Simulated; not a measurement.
# States layer by layer in 1T-CrS₂ under MoGe₂N₄

The density of states of 1T-CrS₂ under MoGe₂N₄, projected onto the atoms of each layer (PBE+U-D3(BJ), 18 × 18 k-points in the plane). Symbols along the top name the layers, the dashed line is the Fermi level. The brightest or darkest 1 % of values share one colour.

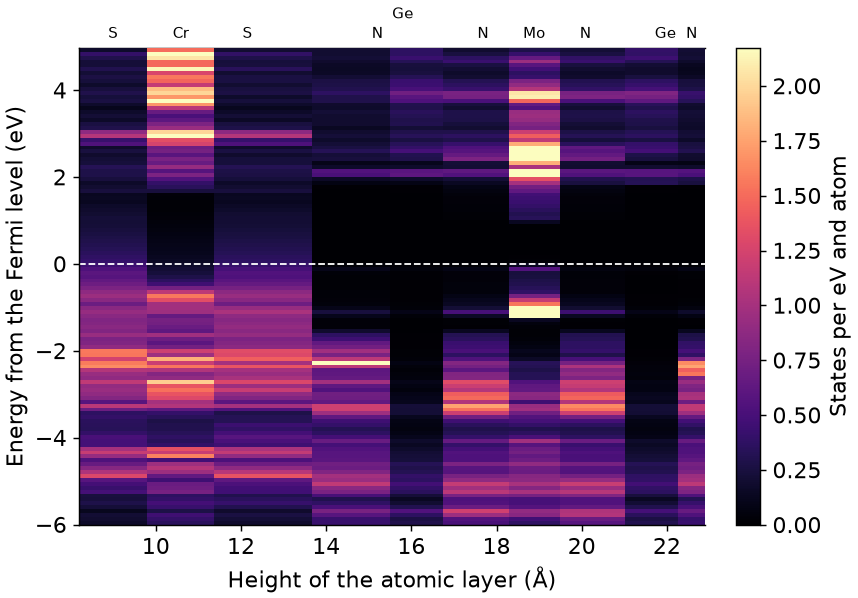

Within 1 eV of the Fermi level the S layer at 9.0 Å has the most states, 0.50 per eV and atom, and several layers, among them the Ge one at 22.0 Å, the fewest, 0.01. Both sheets share one cell in the plane, so at least one of them is strained.

Values given without a source come from calculations.

Cost of the run (SCF, bands and DOS, PBE+U-D3(BJ), spin-polarised, CrGe2MoS2N4, 10 atoms, k-mesh 18×18×1, cutoff 420 eV): 100 s of wall time on 4 threads of Arm Neoverse V2, shared host.
